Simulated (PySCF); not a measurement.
## NMR shielding calculation, with input and output: C6H12OS

C6H12OS, computed with GIAO mPW1PW91/pcSseg-1 NMR shielding, non-relativistic, IEF-PCM chloroform (PySCF 2.14.0).

The geometry comes from this level: GFN2-xTB. Figures and captions count atoms from 1; the log counts them from 0 in places.

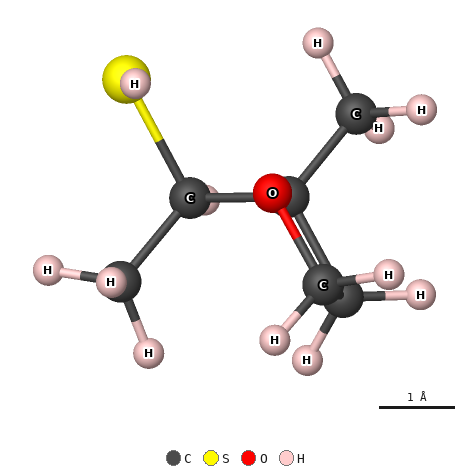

The structure as given in the input (ball-and-stick view, seen at a tilt).

Input file
```
{"job": {"xc": "mPW1PW91", "basis": "pcSseg-1", "solvent": "chloroform", "kind": "nmr", "pop": false}, "charge": 0, "multiplicity": 1}
C     -1.798251    -1.034882    -0.274548
C     -1.191674     0.360711    -0.302493
S     -2.052156     1.395849     0.948375
C      0.315067     0.398065    -0.019213
C      0.869908     1.813839    -0.109778
C      1.184483    -0.638895    -0.759899
C      1.456961    -1.204697     0.633195
O      0.617983    -0.227935     1.247272
H     -2.882306    -0.961094    -0.320971
H     -1.461935    -1.630884    -1.120187
H     -1.524378    -1.539146     0.649979
H     -1.393423     0.849544    -1.258799
H     -1.460909     0.812179     1.985415
H      0.808372     2.163858    -1.137763
H      0.306227     2.487688     0.529905
H      1.908581     1.821031     0.210681
H      0.661258    -1.302673    -1.440270
H      2.048794    -0.211316    -1.260959
H      1.092600    -2.219791     0.814407
H      2.489648    -1.120771     0.982617
```

The first line tells a small driver script what to run in PySCF; the rest is the geometry in Å.

Hardware: 1 CPU thread, shared host.

Launched with:
```bash
OMP_NUM_THREADS=1 python <driver script> task.json out
```

Log
```
coarse grid: 16672 points
cycle   1  E = -708.9952470148  dE =  9.718e-01  |g| = 6.485e-01  |ddm| = 3.922e+00
cycle   2  E = -708.9294939157  dE =  6.575e-02  |g| = 9.038e-01  |ddm| = 1.273e+00
cycle   3  E = -709.0795555188  dE = -1.501e-01  |g| = 1.117e-01  |ddm| = 8.250e-01
cycle   4  E = -709.0819160129  dE = -2.360e-03  |g| = 3.234e-02  |ddm| = 1.068e-01
cycle   5  E = -709.0821415194  dE = -2.255e-04  |g| = 6.090e-03  |ddm| = 3.334e-02
cycle   6  E = -709.0821494965  dE = -7.977e-06  |g| = 2.228e-03  |ddm| = 9.086e-03
final grid: 154672 points
cycle   7  E = -709.1467469604  dE = -6.145e-05  |g| = 1.102e-02  |ddm| = 4.460e-02
cycle   8  E = -709.1467211081  dE =  2.585e-05  |g| = 1.577e-02  |ddm| = 2.356e-02
cycle   9  E = -709.1467732985  dE = -5.219e-05  |g| = 1.458e-03  |ddm| = 1.387e-02
cycle  10  E = -709.1467737097  dE = -4.112e-07  |g| = 2.396e-04  |ddm| = 1.368e-03
cycle  11  E = -709.1467737200  dE = -1.033e-08  |g| = 9.609e-05  |ddm| = 3.374e-04
cycle  12  E = -709.1467737220  dE = -2.023e-09  |g| = 2.906e-05  |ddm| = 1.186e-04
cycle  13  E = -709.1467737222  dE = -1.837e-10  |g| = 4.023e-06  |ddm| = 2.653e-05
```

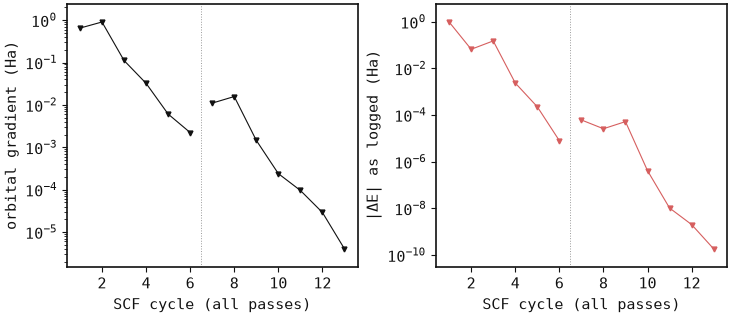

Convergence of the self-consistent field: orbital gradient and size of the energy change against the SCF cycle. The dotted line marks the change from a coarse to the final integration grid. The first 6 cycles use a coarse grid, the final grid takes over at cycle 7, and the field converges after 13 cycles in all.

```
converged SCF energy = -709.1467737222

GIAO shielding tensors (ppm)
atom      isotropic    diamagn.    paramagn.     s11        s22        s33       span
  0 C      162.856     247.867     -85.012    140.023    160.069    188.474     48.451
  1 C      136.012     247.521    -111.509    116.530    141.196    150.310     33.780
  2 S      586.822    1057.524    -470.702    378.826    581.236    800.403    421.577
  3 C       98.402     247.860    -149.458     75.019     85.566    134.621     59.602
  4 C      155.582     246.119     -90.537    141.492    142.512    182.742     41.250
  5 C      155.729     251.317     -95.588    138.741    147.417    181.029     42.288
  6 C      119.826     247.078    -127.252     91.404     98.977    169.098     77.695
  7 O      296.281     401.471    -105.190    242.811    277.469    368.562    125.751
  8 H       30.106      29.616       0.490     24.743     29.041     36.535     11.792
  9 H       29.897      30.863      -0.966     24.219     28.142     37.332     13.114
 10 H       29.973      31.230      -1.257     27.011     28.933     33.975      6.964
 11 H       29.116      32.206      -3.090     26.047     27.299     34.002      7.955
 12 H       29.308      31.311      -2.003     22.105     29.529     36.289     14.184
 13 H       30.750      30.422       0.327     26.886     28.303     37.059     10.173
 14 H       28.972      30.197      -1.225     22.705     31.555     32.657      9.952
 15 H       30.091      30.574      -0.483     26.175     28.562     35.537      9.362
 16 H       29.090      32.379      -3.289     24.753     29.292     33.225      8.471
 17 H       29.348      32.002      -2.654     25.913     27.683     34.449      8.536
 18 H       27.292      30.024      -2.732     24.182     24.661     33.033      8.851
 19 H       27.022      29.498      -2.476     23.959     24.121     32.986      9.027
```

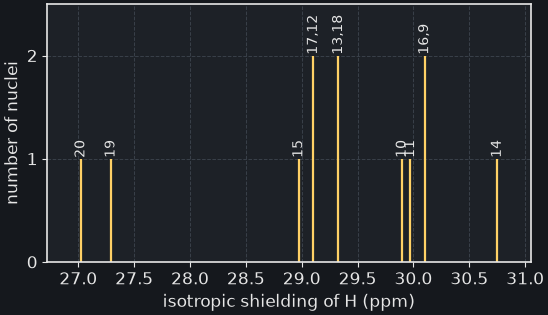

Isotropic shieldings of the hydrogen nuclei in this fixed geometry, labelled by atom number; shielding grows to the right, so chemical shift grows to the left. The least shielded is H20 (27.0 ppm), the most shielded H14 (30.7 ppm).

Summary

| quantity | value |
| --- | --- |
| outcome | converged |
| total energy | −709.146774 hartree |
| HOMO | −6.73 eV |
| LUMO | 1.06 eV |
| dipole moment | 3.76 D |
| isotropic shielding, C | 98.4 to 162.9 ppm |
| isotropic shielding, S | 586.8 ppm |
| isotropic shielding, O | 296.3 ppm |
| isotropic shielding, H | 27.0 to 30.7 ppm |
| wall time | 29 s |
| peak memory | 1.1 GiB |

Hardware used: one thread of AMD EPYC 7B13. The machine was shared with other jobs.
